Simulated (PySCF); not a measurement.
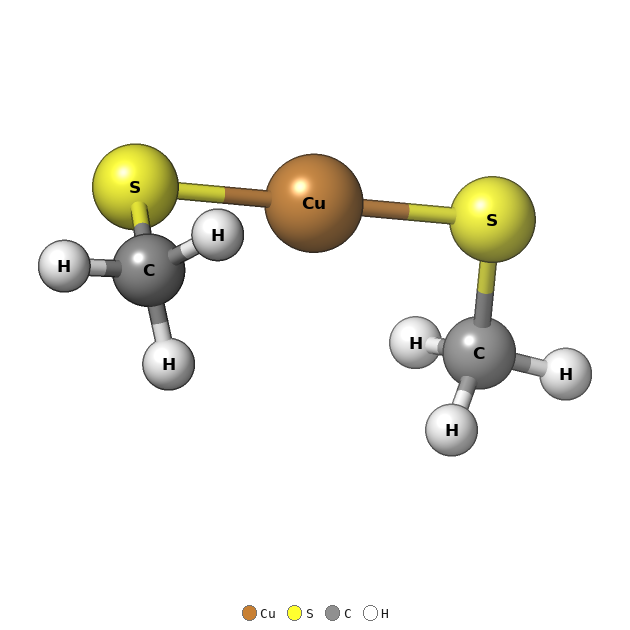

Charge −1, singlet. Computed geometry: PBE0-D3(BJ)/def2-SVP optimisation. No frequency run is at hand to confirm it as a minimum. Properties computed with CAM-B3LYP/def2-SVPD, gas phase (PySCF 2.14.0).

> What is the HOMO energy (Kohn–Sham orbital)?

−2.79 eV.

> Give the mean static polarisability at this level.

110.4 bohr³.

Run time: the TDDFT CAM-B3LYP/def2-SVPD run behind this (11 atoms in its input) needed 83 s of wall time on one thread of Arm Neoverse N1, with a peak memory of 0.83 GiB. The host was shared with other jobs.
